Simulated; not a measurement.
Run report: GdAg₂, single-point calculation

System: GdAg₂ (3 atoms in the cell).
Method: DFT, PBE, plane waves, PAW, spin-polarised.

The structure was built on a prototype by a generator; it need not be a known phase. Figures and captions count atoms from 1; the log counts them from 0 in places.

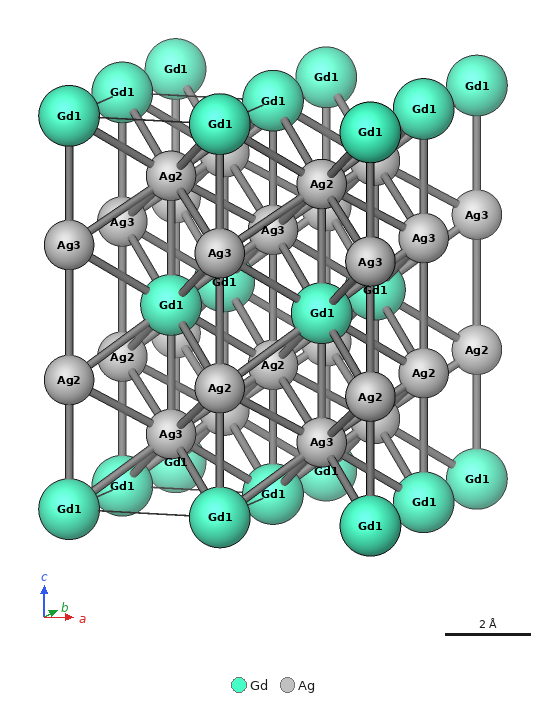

*The input geometry (ball-and-stick view of the cell 2 times as large as that of the calculation, set on its symmetry axes, repeated 2 × 2 × 1, seen slightly off an axis; atoms are numbered from 1 in the order of the input). An atom can appear more than once, as a periodic image.*

Near neighbours in the periodic cell (some may lie outside the picture): Gd has 10 Ag at 3.09 to 3.12 Å; Ag has 5 Ag at 3.05 to 3.23 Å and 5 Gd at 3.09 to 3.12 Å.

Input
```yaml
crystal:
  lattice:
    - [-1.8879571912, 1.8879571912, 4.7036434005]
    - [1.8879571912, -1.8879571912, 4.7036434005]
    - [1.8879571912, 1.8879571912, -4.7036434005]
  atoms:
    - { symbol: Gd, position: [0.0, 0.0, 0.0], spin: 7.67 }
    - { symbol: Ag, position: [0.3283196156, 0.3283196156, 0.0], spin: 1.0 }
    - { symbol: Ag, position: [0.6716803844, 0.6716803844, 0.0], spin: 2.0 }
basis:
  ecutwfc: 420
kpoints:
  mp_grid: { grid: [12, 12, 12] }
hamiltonian:
  xc: pbe
scf:
  occupations: { method: gaussian, width: 0.05 }
  lower_state_search: "off"
output:
  forces: true
  eigenvalues: true
  stress: true
magnetization:
  spin_polarized: true
```

Hardware: 8 threads of Arm Neoverse V2, 24 GiB of memory available, shared host.

Launched with:
```bash
dft run input.yaml --threads 8 --pin off --max-ram 14336MiB --backend cpu --events-out ev --progress --plain --runs-dir out
```

The program's output
```
basis.fft_grid_basis auto: the FFT boxes are laid along the combinations [[1, 0, 1], [0, 1, 1], [0, 0, 1]] of the cell's own vectors, 3.776, 3.776 and 5.409 Å long. The dense box has 27×27×40 points. Along the cell's own vectors, as sized, it would have 40×40×40, 2.19 times as many. Of the 8 symmetry operations that the crystal satisfies within crystal.symmetry.tolerance (time reversal apart; of a slab, those that keep its plane) the dense box along the cell's own vectors carries 8, and the one as laid loses 6 of those. basis.fft_grid_basis: typed keeps the cell's own vectors: state it where this run's energies or levels are differenced outside the engine with another run's, or held beside a run that keeps those vectors.
Engine: dft, aarch64-unknown-linux-gnu
Pseudopotentials: kind: paw
Pseudopotential: Gd, paw, valence charge 18, recommended cutoff 420 eV (normal), Gd.paw
Pseudopotential: Ag, paw, valence charge 19, recommended cutoff 420 eV (normal), Ag.paw
Functional definition: PBE
  parameter kappa = 0.804
  parameter beta = 0.06672455060314922
  exchange = pbe_x(kappa = kappa, mu = beta*pi^2/3)
  correlation = pbe_c(beta = beta)
Crystal: 3 atoms, lattice volume = 67.062 Å³
Basis set: ecut = 420 eV, 1299 PW (Γ), FFT grids on a1+a3, a2+a3, a3, exchange–correlation on 54×54×80 points (8 copies of the dense FFT grid, shifted against one another)
Bands: 41, of which v1, the nominal top of the filled ones, is band 28 counted from 1 (27 counted from 0)
Symmetry: 8 space group operations
Space group: I4mm (ITA 107), of the structure as read, at distance tolerance 4.1e-5 Å
Magnetic group: BNS 107.227 (UNI 887), of the structure as read, at distance tolerance 4.1e-5 Å
k-points: 163 of 1728 (time reversal used)
Non-local potential: Gd, projectors of the file, l = 0: 3, l = 1: 2, l = 2: 2, l = 3: 3
Non-local potential: Ag, projectors of the file, l = 0: 3, l = 1: 2, l = 2: 2, l = 3: 1
PAW form: soft (Blöchl's): semilocal exchange-correlation on the pseudo side does not see the compensation charge
PAW one-centre angular grid: Gd, 590 points (default); XC on 64 Gauss nodes
PAW one-centre angular grid: Ag, 590 points (default); XC on 64 Gauss nodes
Initial density: superposition of atomic densities (chi_scale 0.1, normalization cell, long waves kept (reshape's long-wave potential 0.00 eV rms))
Starting moments: Σ|m| = 10.67 μB on 3 of 3 sites
Initial wavefunctions: pseudopotential atomic-orbital guess
Functional: x = pbe(κ = 0.804, μ = 0.2195149727645171), c = pbe(β = 0.06672455060314922)
SCF iter   1: F=—  HF=-24516.438531 eV  |F-HF|=—  |Δ(HF+E_count)|=         —  Δρ=2.31e-1 (↑2.22e-1 ↓2.31e-1)  dr2=1.71e2  dr2_m=4.72e0  M=5.959 μB ∫|m|=5.959 μB  β_m=0.30  ethr=3.10e-3  ⟨swp⟩=5.7  Hψ=46164  notcnv=0  defer=5
preconditioner: auto → Kerker (q_TF=auto, 2.648 Å⁻¹)  [metal: Δε(μ)=0.001 eV  Ē_g=9.871 eV  σ=0.050 eV  W_gap=0.01  n_scr=22 (ndim 8)  ℏωp=28.0 eV  f_vac=0.000  D(μ)=30.59/eV (n_scr^D=848)]
spin=Collinear: Kerker preconditioning applied to the charge; magnetization (m = ρ↑ − ρ↓) channel mixes plain (no charge-response kernel on spin).
SCF iter   2: F=—  HF=-24541.095159 eV  |F-HF|=—  |Δ(HF+E_count)|=    2.47e1  Δρ=6.13e-1 (↑6.13e-1 ↓2.62e-1)  dr2=4.49e2  dr2_m=2.64e1  M=1.500 μB ∫|m|=1.526 μB  β_m=0.30  ethr=3.10e-3  ⟨swp⟩=5.7  Hψ=36802  notcnv=0  defer=1072
SCF iter   3: F=—  HF=-24511.216442 eV  |F-HF|=—  |Δ(HF+E_count)|=    2.99e1  Δρ=2.18e-1 (↑2.18e-1 ↓1.60e-1)  dr2=4.26e0  dr2_m=2.18e1  M=6.479 μB ∫|m|=6.480 μB  β_m=0.30  ethr=3.10e-3  ⟨swp⟩=4.9  Hψ=34634  notcnv=0  defer=1345
SCF iter   4: F=—  HF=-24512.323224 eV  |F-HF|=—  |Δ(HF+E_count)|=    1.11e0  Δρ=1.82e-1 (↑1.64e-1 ↓1.82e-1)  dr2=3.88e-1  dr2_m=1.84e1  M=7.118 μB ∫|m|=7.123 μB  β_m=0.30  ethr=3.10e-3  ⟨swp⟩=1.9  Hψ=17490  notcnv=0  defer=1330
SCF iter   5: F=—  HF=-24513.204701 eV  |F-HF|=—  |Δ(HF+E_count)|=   8.81e-1  Δρ=1.24e-1 (↑1.24e-1 ↓1.06e-1)  dr2=3.21e-1  dr2_m=8.10e0  M=6.856 μB ∫|m|=6.863 μB  β_m=0.30  ethr=6.92e-4  ⟨swp⟩=2.6  Hψ=23491  notcnv=0  defer=1332
SCF iter   6: F=—  HF=-24513.674239 eV  |F-HF|=—  |Δ(HF+E_count)|=   4.70e-1  Δρ=1.12e-1 (↑9.01e-2 ↓1.12e-1)  dr2=3.83e-1  dr2_m=6.28e0  M=7.194 μB ∫|m|=7.204 μB  β_m=0.30  ethr=5.73e-4  ⟨swp⟩=2.5  Hψ=20674  notcnv=0  defer=1331
SCF iter   7: F=—  HF=-24513.952710 eV  |F-HF|=—  |Δ(HF+E_count)|=   2.78e-1  Δρ=8.23e-2 (↑6.28e-2 ↓8.23e-2)  dr2=3.00e-1  dr2_m=3.23e0  M=7.187 μB ∫|m|=7.202 μB  β_m=0.30  ethr=5.73e-4  ⟨swp⟩=2.0  Hψ=16515  notcnv=0  defer=1339
SCF iter   8: F=—  HF=-24514.073053 eV  |F-HF|=—  |Δ(HF+E_count)|=   1.20e-1  Δρ=5.75e-2 (↑4.52e-2 ↓5.75e-2)  dr2=1.20e-1  dr2_m=1.62e0  M=7.165 μB ∫|m|=7.183 μB  β_m=0.30  ethr=5.36e-4  ⟨swp⟩=2.3  Hψ=16701  notcnv=0  defer=1335
Mixer restart at iter 8: flushing history
spin-set hold released at iteration 8 (site moments contracting): the magnetisation degrees of freedom join the quasi-Newton model from the next iteration; the mixer history was flushed
SCF iter   9: F=—  HF=-24514.138190 eV  |F-HF|=—  |Δ(HF+E_count)|=   6.51e-2  Δρ=3.65e-2 (↑3.37e-2 ↓3.65e-2)  dr2=1.23e-2  dr2_m=7.57e-1  M=7.114 μB ∫|m|=7.135 μB  β_m=0.63  ethr=2.14e-4  ⟨swp⟩=2.5  Hψ=19379  notcnv=0  defer=1335
SCF iter  10: F=—  HF=-24514.339845 eV  |F-HF|=—  |Δ(HF+E_count)|=   2.02e-1  Δρ=1.66e-2 (↑4.16e-3 ↓1.66e-2)  dr2=2.79e-1  dr2_m=2.55e-2  M=7.169 μB ∫|m|=7.206 μB  β_m=0.47  ethr=2.19e-5  ⟨swp⟩=3.5  Hψ=27861  notcnv=0  defer=1332
SCF iter  11: F=—  HF=-24514.218431 eV  |F-HF|=—  |Δ(HF+E_count)|=   1.21e-1  Δρ=5.81e-3 (↑5.22e-4 ↓5.81e-3)  dr2=2.85e-2  dr2_m=5.06e-3  M=7.133 μB ∫|m|=7.172 μB  β_m=0.43  ethr=2.19e-5  ⟨swp⟩=3.2  Hψ=27627  notcnv=0  defer=1331
SCF iter  12: F=—  HF=-24514.213153 eV  |F-HF|=—  |Δ(HF+E_count)|=   5.28e-3  Δρ=1.05e-3 (↑1.05e-3 ↓5.55e-4)  dr2=2.60e-3  dr2_m=9.89e-5  M=7.111 μB ∫|m|=7.150 μB  β_m=0.66  ethr=2.19e-5  ⟨swp⟩=2.1  Hψ=22360  notcnv=0  defer=1328
SCF iter  13: F=—  HF=-24514.212757 eV  |F-HF|=—  |Δ(HF+E_count)|=   3.97e-4  Δρ=1.20e-3 (↑2.76e-4 ↓1.20e-3)  dr2=1.31e-3  dr2_m=2.79e-4  M=7.108 μB ∫|m|=7.146 μB  β_m=0.73  ethr=4.65e-6  ⟨swp⟩=2.0  Hψ=15251  notcnv=0  defer=1328
SCF iter  14: F=—  HF=-24514.212919 eV  |F-HF|=—  |Δ(HF+E_count)|=   1.63e-4  Δρ=1.94e-3 (↑1.57e-4 ↓1.94e-3)  dr2=2.32e-3  dr2_m=6.14e-4  M=7.086 μB ∫|m|=7.124 μB  β_m=0.87  ethr=2.34e-6  ⟨swp⟩=2.1  Hψ=19774  notcnv=0  defer=1326
SCF iter  15: F=—  HF=-24514.212596 eV  |F-HF|=—  |Δ(HF+E_count)|=   3.23e-4  Δρ=3.14e-4 (↑6.40e-5 ↓3.14e-4)  dr2=4.49e-5  dr2_m=2.16e-5  M=7.096 μB ∫|m|=7.133 μB  β_m=0.92  ethr=2.34e-6  ⟨swp⟩=2.0  Hψ=16258  notcnv=0  defer=1326
SCF iter  16: F=—  HF=-24514.212588 eV  |F-HF|=—  |Δ(HF+E_count)|=   7.92e-6  Δρ=3.13e-5 (↑1.85e-5 ↓3.13e-5)  dr2=3.43e-7  dr2_m=2.94e-7  M=7.097 μB ∫|m|=7.134 μB  β_m=0.86  ethr=8.01e-8  ⟨swp⟩=1.8  Hψ=15418  notcnv=0  defer=1326
SCF iter  17: F=—  HF=-24514.212588 eV  |F-HF|=—  |Δ(HF+E_count)|=   1.08e-7  Δρ=2.13e-5 (↑4.83e-6 ↓2.13e-5)  dr2=4.23e-7  dr2_m=5.83e-8  M=7.097 μB ∫|m|=7.135 μB  β_m=0.89  ethr=1.79e-10  ⟨swp⟩=12.1  Hψ=68457  notcnv=0
SCF iter  18: F=—  HF=-24514.212588 eV  |F-HF|=—  |Δ(HF+E_count)|=   3.42e-8  Δρ=1.54e-5 (↑2.56e-6 ↓1.54e-5)  dr2=1.84e-7  dr2_m=3.37e-8  M=7.097 μB ∫|m|=7.135 μB  β_m=0.95  ethr=6.12e-10  ⟨swp⟩=1.0  Hψ=12040  notcnv=0
SCF iter  19: F=-24514.212588 eV  HF=-24514.212588 eV  |F-HF|=4.50e-8  |Δ(HF+E_count)|=   1.90e-8  Δρ=6.28e-6 (↑1.32e-6 ↓6.28e-6)  dr2=3.64e-8  dr2_m=4.46e-9  M=7.097 μB ∫|m|=7.135 μB  ethr=1.79e-10  ⟨swp⟩=3.4  Hψ=31882  notcnv=0
SCF 1 converged in 19 iterations: F = -24514.212588 eV  dr2 = 3.64e-8
  greatest PAW one-centre occupation: 1.001 electrons in one spin orbital (limit 2), on the Ag atom at site 2 (counted from 0), in its partial waves of l = 0
```

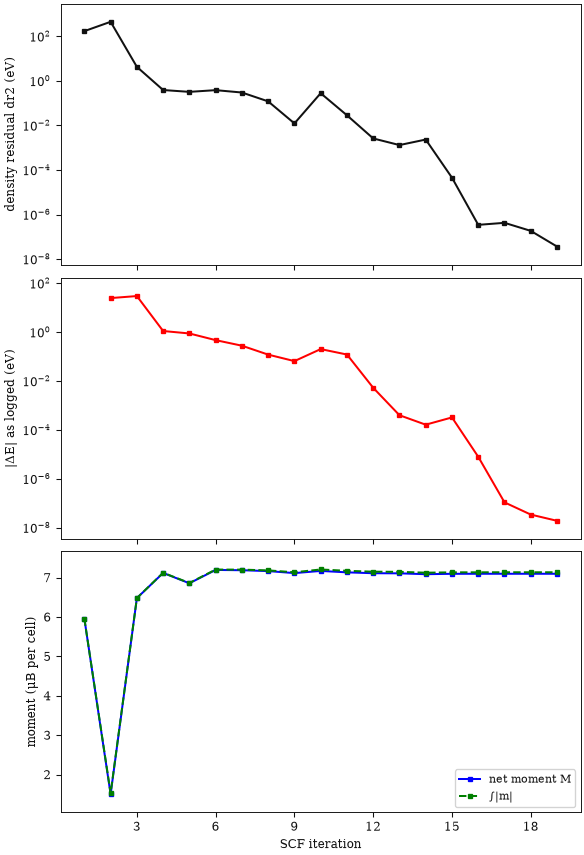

*Convergence of the self-consistent field: density residual dr2, size of the energy change and magnetic moment against the SCF iteration.*

The residual falls unevenly and jumps up by a factor of two or more 2 times on the way down. The net moment goes from 6.0 to 7.1 μB per cell, with excursions between 1.5 and 7.2 on the way.

```
SCF converged after 19 iterations
Magnetization: 7.0974 μB (31.5487 up, 24.4513 down)
Absolute magnetization: 7.1357 μB (∫|ρ↑−ρ↓|, with the PAW one-centre terms)
Spin contamination: 0.0142 ħ² per cell (⟨S²⟩ above its minimum at these occupations)
Per-site moments (μB) at R_I (Å): [(6.972018608815689, 1.2740461743666005), (-0.004200695441200516, 1.2579636968552905), (-0.0042007098331476546, 1.2579636968552905)]
Free energy (F): -24514.212588 eV
Harris-Foulkes:  -24514.212588 eV  (|F-HF|=4.50e-8)
Internal energy: -24514.210610 eV  (E = F + TS)
E sigma→0 (E₀):  -24514.211599 eV
Entropy (-TS):   -0.001978 eV (-0.659 meV/atom)
Fermi energy:    14.983347 eV
--- Per-component energies (eV) ---
  E_band       = -557.603301
  E_kinetic    = 1455.581646
  E_local      = -6901.943345  (includes V_loc(G=0)·N_el)
  E_nonlocal   = 447.596982
  E_hartree    = 3044.646829
  E_xc         = -603.312622
  E_vxc        = -723.076909  (∫ρ·V_xc dr)
  E_paw        = -14252.069062  (= ΣΔE_a)
  E_vpaw       = -925.065066  (= ΣTr[D̂ρ^β])
  E_aug_tail   = 0.000613  (compensation charges beyond the density's cutoff)
  E_ewald      = -7704.711651
  E_smearing   = -0.001978  (= −TS)
  E_closure    = -0.000000  (closes the sum)
  Σ components = -24514.212588   (vs F -24514.212588, Δ=0.00e0)
--- Forces (eV/Å), atoms counted from 1 ---
  atom   1  Gd    -0.00000000     0.00000000     0.00000024
  atom   2  Ag     0.00000000    -0.00000000     0.00001610
  atom   3  Ag    -0.00000000     0.00000000    -0.00001413
  max |Σ_I F_I| component: 2.20e-6 eV/Å
--- Stress (GPa, compression-positive) ---
       -0.000180       0.000000      -0.000000
        0.000000      -0.000180      -0.000000
       -0.000000       0.000000      -0.000109
  P = ⅓ Tr σ = -0.0002 GPa (-0.002 kbar)
--- Band table (eV; the first three rows and the last of 326) ---
  k-point 0 ↑: bands = ["-77.3721", "-77.3667", "-40.8576", "-40.8324", "-40.8313", "-40.8313", "-40.8031", "-40.8031", "-30.3729", "-7.8197", "-7.6910", "-7.6910", "8.3762", "9.4399", "9.8797", "9.9697", "10.0270", "10.0270", "10.1122", "10.1339", "10.2186", "10.2186", "10.2249", "10.2919", "10.2919", "10.3059", "10.3553", "10.6418", "10.6418", "11.1233", "13.7757", "15.3483", "16.5235", "16.5235", "17.3068", "18.8356", "22.4326", "23.8240", "23.8240", "23.8693", "24.3124"]
  k-point 1 ↑: bands = ["-77.3720", "-77.3669", "-40.8576", "-40.8364", "-40.8317", "-40.8257", "-40.8050", "-40.8030", "-30.3713", "-7.8161", "-7.7076", "-7.7059", "8.5650", "9.4856", "9.8059", "9.9749", "10.0310", "10.0346", "10.0390", "10.1001", "10.1844", "10.2119", "10.2324", "10.2823", "10.3134", "10.3591", "10.4293", "10.6036", "10.7062", "11.0689", "13.9432", "15.4497", "16.0708", "16.3364", "18.0603", "18.5295", "22.4297", "22.7302", "23.1246", "23.6461", "23.8023"]
  k-point 2 ↑: bands = ["-77.3715", "-77.3673", "-40.8573", "-40.8390", "-40.8327", "-40.8188", "-40.8102", "-40.8028", "-30.3670", "-7.8068", "-7.7513", "-7.7465", "9.0383", "9.6178", "9.6563", "9.8620", "10.0463", "10.0568", "10.0587", "10.1744", "10.1791", "10.1864", "10.1931", "10.2669", "10.3165", "10.4035", "10.4969", "10.5441", "10.8027", "11.0307", "14.3551", "15.7097", "15.7709", "15.8291", "17.6623", "18.9972", "21.6302", "22.4619", "22.6262", "23.0625", "23.5893"]
  k-point 162 ↓: bands = ["-77.3766", "-77.3722", "-40.8544", "-40.8508", "-40.8367", "-40.8367", "-40.8068", "-40.8068", "-27.3016", "-5.6232", "-5.4282", "-5.4282", "9.3333", "9.3399", "9.9289", "9.9635", "10.0499", "10.0499", "10.6138", "10.6138", "10.6391", "10.8925", "10.8976", "11.5770", "15.3374", "15.3432", "15.3494", "15.3494", "15.3960", "15.3960", "15.4762", "16.1540", "18.3814", "18.9118", "18.9118", "19.8501", "20.0013", "20.0013", "23.9209", "25.1955", "25.9991"]
```

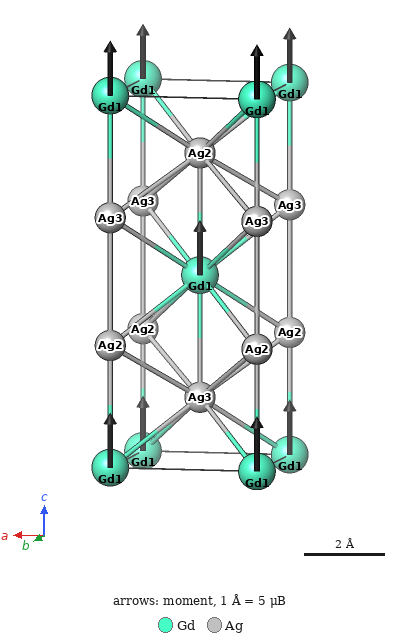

*Magnetic moments of the sites as black arrows (ball-and-stick view of the cell 2 times as large as that of the calculation, set on its symmetry axes, seen at an oblique angle; atoms are numbered from 1 in the order of the input); small moments hardly show. The run is collinear, so the axis drawn is arbitrary.*

Site moments: Gd1 (6.97 μB). They are counted near the atoms and needn't add up to the moment of the cell.

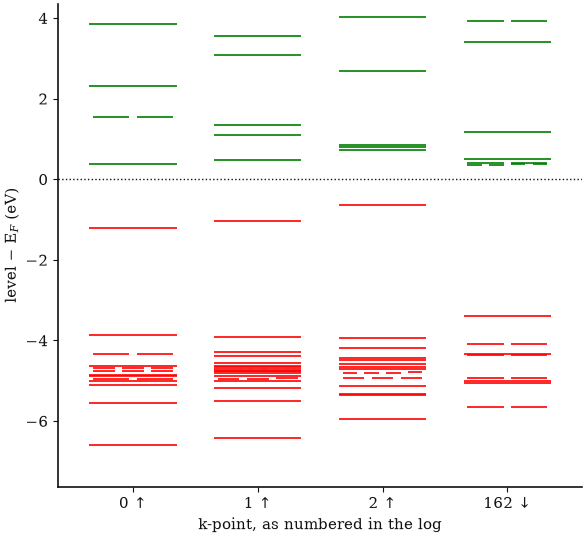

*Kohn–Sham levels near the Fermi level (dotted) at the few k-points that the log prints; levels within 0.02 eV of each other stand side by side.*

The system is metallic on the full mesh.

Results in brief

- outcome: converged
- space group (tolerance 0.01 Å): I4/mmm (139)
- electrons treated: 56
- free energy: −24514.2126 eV
- Fermi energy: 14.983 eV
- gap on the k-point mesh: none (metallic)
- net moment of the cell: 7.10 μB
- integrated absolute moment: 7.14 μB
- pressure: 0.00 GPa
- largest force (length of the vector): under 0.001 eV/Å
- wall time: 18 s (CPU time 2.3 min)
- peak memory: 0.85 GiB
